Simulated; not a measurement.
# A series of single points on SbPd

System: SbPd (F-43m, 2 atoms in the cell).
Method: DFT PBEsol, scalar-relativistic, plane waves, PAW, no spin polarisation.

The 7 runs differ only in the geometry, by an even scaling of the cell at fixed fractional positions. The structure was built on a prototype by a generator; it need not be a known phase.

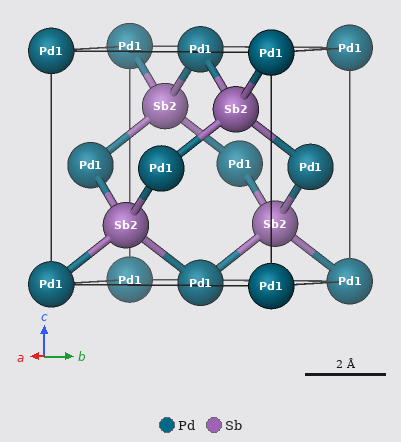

Figure 1. The structure of run 4 (ball-and-stick view of the cell 4 times as large as that of the calculation, set on its symmetry axes, seen at an oblique angle; atoms are numbered from 1 in the order of the input).

**Input of run 4**
```yaml
crystal:
  lattice:
    - [0.0, 2.9246608495, 2.9246608495]
    - [2.9246608495, 0.0, 2.9246608495]
    - [2.9246608495, 2.9246608495, 0.0]
  atoms:
    - { symbol: Pd, position: [0.0, 0.0, 0.0] }
    - { symbol: Sb, position: [0.25, 0.25, 0.25] }
basis:
  ecutwfc: 420
  ecutrho_ratio: 4
kpoints:
  mp_grid: { grid: [10, 10, 10] }
hamiltonian:
  xc: pbesol
scf:
  occupations: { method: gaussian, width: 0.05 }
output:
  forces: true
  stress: true
  eigenvalues: true
```

Command:
```bash
dft run input.yaml --threads 4 --pin off --max-ram 4096MiB --backend cpu --events-out ev --progress --plain --runs-dir out
```

Lattice vectors (Å) and fractional positions of run 4:
```
   0.000000    2.924661    2.924661
   2.924661    0.000000    2.924661
   2.924661    2.924661    0.000000
Pd  0.000000  0.000000  0.000000
Sb  0.250000  0.250000  0.250000
```

Run 6 differs from it as follows:
```diff
-    - [0.0, 2.9246608495, 2.9246608495]
-    - [2.9246608495, 0.0, 2.9246608495]
-    - [2.9246608495, 2.9246608495, 0.0]
+    - [0.0, 2.9579463537, 2.9579463537]
+    - [2.9579463537, 0.0, 2.9579463537]
+    - [2.9579463537, 2.9579463537, 0.0]
```

**Results, with one run withheld**

| run | volume per atom (Å³) | free energy per atom, from the lowest run given (meV) | pressure (GPa) |
| --- | --- | --- | --- |
| 1 | 19.943 | 597.44 | 41.72 |
| 2 | 22.336 | 169.02 | 17.90 |
| 3 | 24.845 | 9.47 | 3.84 |
| 4 | 25.016 | 5.74 | 3.14 |
| 5 | 25.363 | 0.40 | 1.82 |
| 6 | 25.880 | ? | ? |
| 7 | 26.398 | 0.00 | −1.56 |

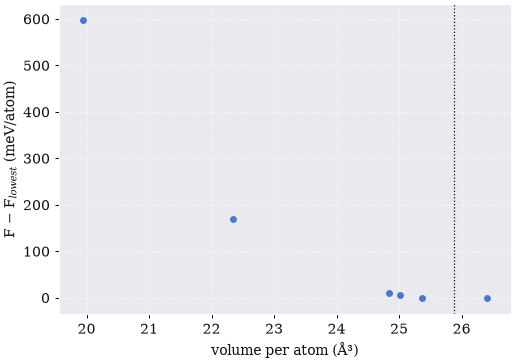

Figure 2. Free energy per atom of the runs given; the dotted line marks run 6.

Fit the runs given and predict run 6.

A cubic polynomial in V^(−2/3) (the Birch–Murnaghan form), fitted to the 6 runs given, misses them by at most 0.01 meV per atom. With x = V^(−2/3) − 0.12084 Å⁻², it reads F = 49.505 + 16034 x + 1.2641e+06 x² + 4.4567e+06 x³ (meV per atom). At run 6 it gives −2.54 meV per atom, and the run itself gives −2.53. The slope of the fit gives a pressure −dF/dV of 0.03 GPa there, and the run prints 0.03 GPa. The fit has its minimum at 25.888 Å³ per atom, where V d²F/dV² gives 84.5 GPa: the bulk modulus at this level, since symmetry fixes the shape and the positions.

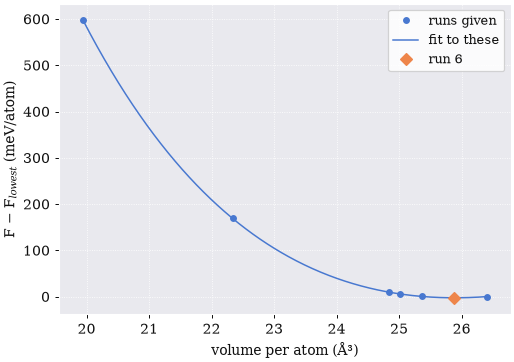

Figure 3. The fit and the withheld run.

**Output, shortened to warnings, some set-up lines, iterations and results (run 6)**
```
Basis set: ecut = 420 eV, 965 PW (Γ), exchange–correlation on 60×60×60 points (8 copies of the dense FFT grid, shifted against one another)
Symmetry: 24 space group operations
k-points: 47 of 1000 (time reversal used)
Initial density: superposition of atomic densities (neutral atoms: chi_scale 0, normalization atom), corrected by the library's trained network
[...]
SCF iter   1: F=—  HF=-13314.716327 eV  |F-HF|=—  |Δ(HF+E_count)|=         —  Δρ=8.60e-3  dr2=4.94e-2  ethr=1.77e-3  ⟨swp⟩=6.1  Hψ=4830  notcnv=0
SCF iter   2: F=—  HF=-13314.725251 eV  |F-HF|=—  |Δ(HF+E_count)|=   8.92e-3  Δρ=1.17e-2  dr2=9.48e-2  ethr=1.50e-4  ⟨swp⟩=2.7  Hψ=2313  notcnv=0  defer=30
SCF iter   3: F=—  HF=-13314.706866 eV  |F-HF|=—  |Δ(HF+E_count)|=   1.84e-2  Δρ=7.67e-4  dr2=1.45e-4  ethr=1.50e-4  ⟨swp⟩=2.0  Hψ=1438  notcnv=0  defer=30
SCF iter   4: F=—  HF=-13314.706947 eV  |F-HF|=—  |Δ(HF+E_count)|=   8.09e-5  Δρ=2.49e-4  dr2=1.06e-5  ethr=4.41e-7  ⟨swp⟩=2.0  Hψ=1874  notcnv=0  defer=30
SCF iter   5: F=—  HF=-13314.706955 eV  |F-HF|=—  |Δ(HF+E_count)|=   7.65e-6  Δρ=2.83e-5  dr2=8.53e-7  ethr=3.20e-8  ⟨swp⟩=2.2  Hψ=1391  notcnv=0  defer=30
SCF iter   6: F=-13314.706954 eV  HF=-13314.706954 eV  |F-HF|=1.09e-10  |Δ(HF+E_count)|=   2.18e-7  Δρ=4.84e-6  dr2=1.08e-8  ethr=3.03e-10  ⟨swp⟩=7.9  Hψ=4486  notcnv=0
SCF 1 converged in 6 iterations: F = -13314.706954 eV  dr2 = 1.08e-8
SCF converged after 6 iterations
Free energy (F): -13314.706954 eV
Harris-Foulkes:  -13314.706954 eV  (|F-HF|=1.09e-10)
Internal energy: -13314.705996 eV  (E = F + TS)
E sigma→0 (E₀):  -13314.706475 eV
Entropy (-TS):   -0.000959 eV (-0.479 meV/atom)
Fermi energy:    10.497053 eV
--- Per-component energies (eV) ---
  E_band       = -472.833809
  E_kinetic    = 722.905175
  E_local      = -4436.437612  (includes V_loc(G=0)·N_el)
  E_nonlocal   = 584.492431
  E_hartree    = 1895.651974
  E_xc         = -304.851400
  E_vxc        = -307.417281  (∫ρ·V_xc dr)
  E_paw        = -8186.696814  (= ΣΔE_a)
  E_vpaw       = -827.677244  (= ΣTr[D̂ρ^β])
  E_aug_tail   = 0.000219  (compensation charges beyond the density's cutoff)
  E_ewald      = -3590.404351
  E_core_change = 0.634381  (= ΣΔE_core)
  E_smearing   = -0.000959  (= −TS)
  E_closure    = 0.000000  (closes the sum)
  Σ components = -13314.706954   (vs F -13314.706954, Δ=0.00e0)
--- Forces (eV/Å), atoms counted from 1 ---
  atom   1  Pd    -0.00000000    -0.00000000     0.00000000
  atom   2  Sb    -0.00000000    -0.00000000     0.00000000
  max |Σ_I F_I| component: 2.08e-16 eV/Å
--- Stress (GPa, compression-positive) ---
        0.026857      -0.000000       0.000000
        0.000000       0.026857      -0.000000
        0.000000      -0.000000       0.026857
  P = ⅓ Tr σ = 0.0269 GPa (0.269 kbar)
```

Time and hardware: 7 timed runs behind this (PBEsol single point; inputs of 2 atoms) needed 1.9 to 2.5 s of wall time each (median 2 s), on 4 threads (processor not recorded). The program was a development build.
